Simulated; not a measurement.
# Mg2Au: what a guessed cell relaxes into, part 2 of 2

Aim: relax a trial structure of Mg2Au and see where it ends.

DFT PBE, scalar-relativistic, plane waves, PAW.

### Step 4. Another rough relaxation

The end of the coarse run is made exact in the group found at a tolerance of 0.06 Å and reduced to its primitive cell.

The input, input.yaml:

```yaml
crystal:
  lattice:
    - [4.879460499, 0.0, 0.0]
    - [-2.4397302495, 4.2257367489, 0.0]
    - [0.0, 0.0, 3.2498418195]
  atoms:
    - { symbol: Mg, position: [0.3333333333, 0.6666666667, 0.5] }
    - { symbol: Mg, position: [0.6666666667, 0.3333333333, 0.5] }
    - { symbol: Au, position: [0.0, 0.0, 0.5] }
basis:
  ecutwfc: 420
kpoints:
  mp_grid: { grid: [6, 6, 6] }
hamiltonian:
  xc: pbe
scf:
  occupations: { method: gaussian, width: 0.1 }
  lower_state_search: "off"
output:
  forces: true
  stress: true
  eigenvalues: true
relax:
  adjacent_minimum: "off"
  f_tol: 0.04
  max_steps: 70
  cell: { stress_tol: 0.4 }
```

Run with:

```console
$ dft run input.yaml --threads 1 --pin off --max-ram 2560MiB --backend cpu --events-out ev --progress --plain --runs-dir out
```

The log of the run, cut to the lines that bear on the results:

```text
[...]
relax step   4: F+E_penalty+E_count = -16997.29378520 eV  Δ(F+E_penalty+E_count) = +8.073e-5 eV  max|allowed force component| = 5.243e-17 eV/Å  Δτ_max = 0.0000 Å  P = -0.080 GPa  Ω = 65.981 Å³  stress off target by 2.90e-1 GPa  SCF on the basis re-selected at this cell (its energy is not [...]
SCF converged after 4 iterations
Free energy (F): -16997.293785 eV
[...]
E sigma→0 (E₀):  -16997.292221 eV
Entropy (-TS):   -0.003128 eV (-1.043 meV/atom)
Fermi energy:    8.854581 eV
[...]
--- Forces (eV/Å), atoms counted from 1 ---
  atom   1  Mg     0.00000000     0.00000000     0.00000000
  atom   2  Mg     0.00000000    -0.00000000    -0.00000000
  atom   3  Au     0.00000000     0.00000000     0.00000000
[...]
--- Stress (GPa, compression-positive) ---
        0.025082       0.000000       0.000000
       -0.000000       0.025082       0.000000
        0.000000       0.000000      -0.290387
  P = ⅓ Tr σ = -0.0801 GPa (-0.801 kbar)
--- Band table (eV; the first three rows and the last of 28) ---
[... band rows left out ...]
[...]
--- Relaxed structure (3 steps of the walk, 3 accepted, 1 SCFs on fresh bases) ---
  F+E_penalty+E_count = -16997.29378520 eV   max|allowed force component| = 5.243e-17 eV/Å   (the final SCF, on the basis selected at the relaxed cell)
  cell:  # Å, volume = 65.9815 Å³
    - [4.902587531852672, 0.0, 0.0]
    - [-2.451293765926336, 4.245765346861265, 0.0]
    - [0.0, 0.0, 3.1698637534695657]
  atoms:
    - { symbol: Mg, position: [0.33333333333333337, 0.6666666666666667, 0.5000000000000001] }
    - { symbol: Mg, position: [0.6666666666666667, 0.33333333333333337, 0.5000000000000001] }
    - { symbol: Au, position: [-1.2908383683722639e-35, -1.266005366394476e-35, 0.5000000000000001] }
```

Wall time 6.7 s (1 thread of AMD EPYC 7B13 (Zen 3), shared host); peak memory 0.39 GiB.

### Step 5. Full relaxation

The end of the coarse run is made exact in the group found at a tolerance of 0.06 Å and reduced to its primitive cell.

The input, input.yaml:

```yaml
crystal:
  lattice:
    - [4.9025875319, 0.0, 0.0]
    - [-2.4512937659, 4.2457653469, 0.0]
    - [0.0, 0.0, 3.1698637535]
  atoms:
    - { symbol: Mg, position: [0.3333333333, 0.6666666667, 0.5] }
    - { symbol: Mg, position: [0.6666666667, 0.3333333333, 0.5] }
    - { symbol: Au, position: [0.0, 0.0, 0.5] }
basis:
  ecutwfc: 420
kpoints:
  mp_grid: { grid: [12, 12, 14] }
hamiltonian:
  xc: pbe
scf:
  occupations: { method: gaussian, width: 0.1 }
output:
  forces: true
  stress: true
  eigenvalues: true
  write_density: true
  write_potential: true
  elf: true
  volumetric_format: npy
relax:
  adjacent_minimum: "off"
  f_tol: 0.01
  max_steps: 80
  cell: { stress_tol: 0.05 }
```

Run with:

```console
$ dft run input.yaml --threads 1 --pin off --max-ram 2560MiB --backend cpu --events-out ev --progress --plain --runs-dir out
```

The log of the run, cut to the lines that bear on the results:

```text
Warning: RAYON_NUM_THREADS=1 ignored (pool sized by the plan → 1); use --threads N
[...]
[... 4 set-up lines as earlier in the session ...]
[...]
Crystal: 3 atoms, lattice volume = 65.981 Å³
Basis set: ecut = 420 eV, 1301 PW (Γ), exchange–correlation on 72×72×48 points (8 copies of the dense FFT grid, shifted against one another)
Bands: 24, of which v1, the nominal top of the filled ones, is band 20 counted from 1 (19 counted from 0)
[... 1 set-up line as earlier in the session ...]
Space group: P6/mmm (ITA 191), of the structure as read, at distance tolerance 4.0e-5 Å
k-points: 152 of 2016
[...]
SCF iter   1: F=—  HF=-16997.262265 eV  |F-HF|=—  |Δ(HF+E_count)|=         —  Δρ=1.19e-3  dr2=9.07e-4  ethr=1.77e-3  ⟨swp⟩=5.2  Hψ=14457  notcnv=0
[...]
--- Stress (GPa, compression-positive) ---
        0.011543       0.000000       0.000000
        0.000000       0.011543       0.000000
        0.000000       0.000000       0.013296
  P = ⅓ Tr σ = 0.0121 GPa (0.121 kbar)
--- Band table (eV; the first three rows and the last of 152) ---
[... band rows left out ...]
[...]
--- Relaxed structure (3 steps of the walk, 3 accepted, 1 SCFs on fresh bases) ---
  F+E_penalty+E_count = -16997.26499948 eV   max|allowed force component| = 6.476e-17 eV/Å   (the final SCF, on the basis selected at the relaxed cell)
  cell:  # Å, volume = 65.5902 Å³
    - [4.910252748453053, -2.8912736972930392e-11, -2.72608034512853e-34]
    - [-2.4551263742014875, 4.252403619177161, 9.829651273989727e-36]
    - [-1.384900399293481e-34, -9.442502722455551e-35, 3.141234526032437]
  atoms:
    - { symbol: Mg, position: [0.33333333333333337, 0.6666666666666667, 0.5000000000000001] }
    - { symbol: Mg, position: [0.6666666666666667, 0.3333333333333333, 0.5000000000000001] }
    - { symbol: Au, position: [2.2993982552366418e-35, -1.512039869534525e-35, 0.5000000000000001] }
```

Run time: 34 s. Hardware: 1 thread of AMD EPYC 7B13 (Zen 3), shared host; peak memory 0.52 GiB.

The steps of the relaxation:

```
step  energy from step 1 (eV/cell)  largest force component (eV/Å)  pressure (GPa)  volume (Å³)
   1                        0.0000                          0.0000            0.03        65.98
   2                       -0.0010                          0.0000           -0.04        65.70
   3                       -0.0010                          0.0000            0.01        65.59
   4                       -0.0010                          0.0000            0.01        65.59
```

Step 1 is the start. Step 4 repeats the geometry before it on a plane-wave basis chosen anew for that cell, so its energy need not be comparable with the rows above.

|  | before | after | change |
| --- | --- | --- | --- |
| a (Å) | 4.903 | 4.910 | +0.2 % |
| b (Å) | 4.903 | 4.910 | +0.2 % |
| c (Å) | 3.170 | 3.141 | -0.9 % |
| volume (Å³/atom) | 21.99 | 21.86 | -0.6 % |
| shortest distance (Å) | 2.831 | 2.835 | +0.2 % |
| space group (0.01 Å) | P6/mmm | P6/mmm | same |

Forces and stress were held to the start's 24 operations: a distortion of lower symmetry was not tested.

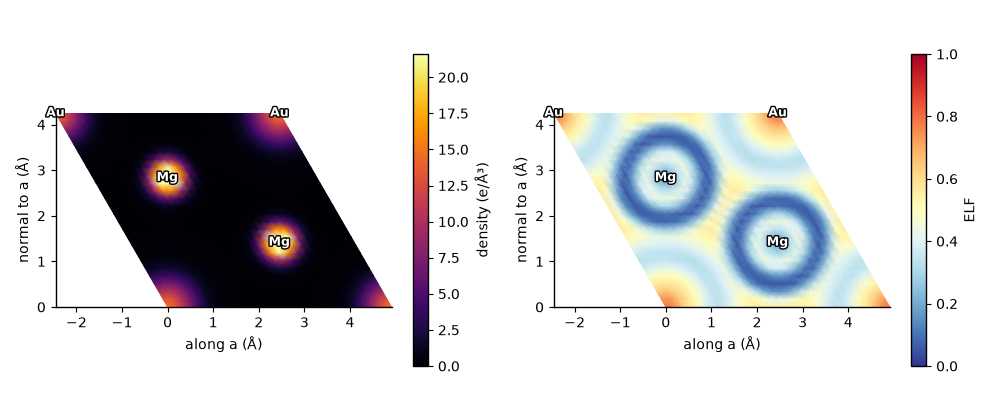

Density (left) and ELF (right) in a lattice plane of the grid's cell (edges 4.91 and 4.91 Å, at 0.500 of the third edge), which holds Mg and Au. Only atoms in the plane are labelled; the density scale stops at 21.61 e/Å³. Both are smooth fields of the valence electrons: close to the nuclei they are not physical.

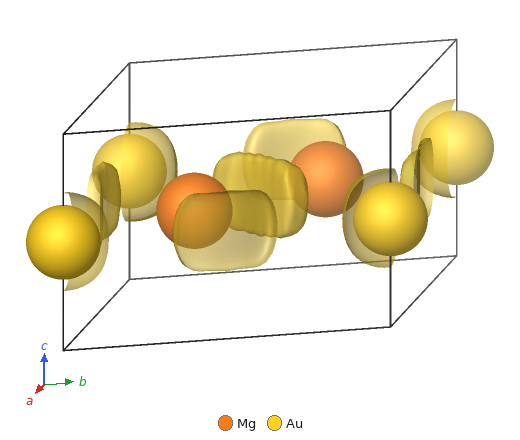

Surface of ELF = 0.51, drawn in one cell.

The highest ELF values outside the cores: 0.57 on the Mg–Mg line, 1.5 Å from Mg.

### Step 6. Outcome

What follows sums up all 2 parts. Changes of volume or cell count from the first structure of part 1.

| quantity | value |
| --- | --- |
| symmetry at the end (tolerance 0.05 Å) | space group P6/mmm (No. 191) |
| conventional cell | a = 4.910 Å, b = 4.910 Å, c = 3.141 Å, α = 90.00°, β = 90.00°, γ = 120.00° |
| volume | 21.86 Å³/atom |
| energy over the elements | -0.11 eV/atom |
| gap on the mesh | none (metal) |

What this shows: The space group P6/mmm (No. 191) is kept, and the volume per atom shrinks by 6.9 % from the first guess. A negative formation energy is needed for stability but isn't enough; other structures and compounds were not set against it here. No finished test with a distortion of lower symmetry is shown, so the end may be a saddle point. The runs treat Au without spin-orbit coupling.
